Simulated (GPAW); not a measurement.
# What passes: one In atom in a Li chain

The transmission of one In atom in a Li chain, at zero bias (PBE in GPAW). The grey steps count the channels that the perfect lead has open at each energy, the most that could pass. The atoms stand where they were built, without relaxation. Spin–orbit coupling is left out. Both spins are treated alike.

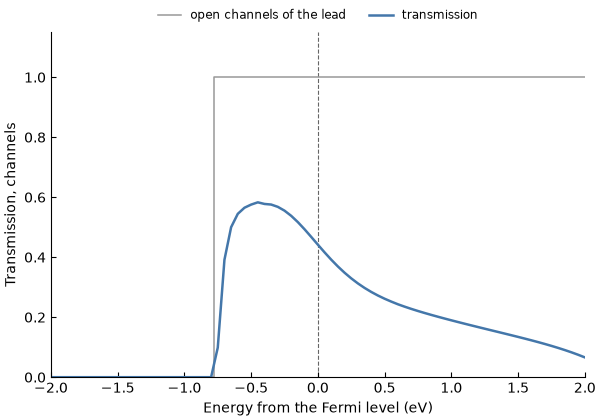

At the Fermi level the lead offers one channel for each spin, of which 0.442 gets through. That makes a conductance of 0.442 G₀ (G₀ = 2e²/h). The leads are straight, evenly spaced chains, which a free chain of such atoms needn't be.

Values given without a source come from calculations.

Run time: 38 s on 1 thread of Arm Neoverse N1, shared host (GPAW, transmission, PBE, LCAO, Li10In, 11 atoms, k-mesh 1×1×3, basis szp(dzp), transverse mesh 1×1).
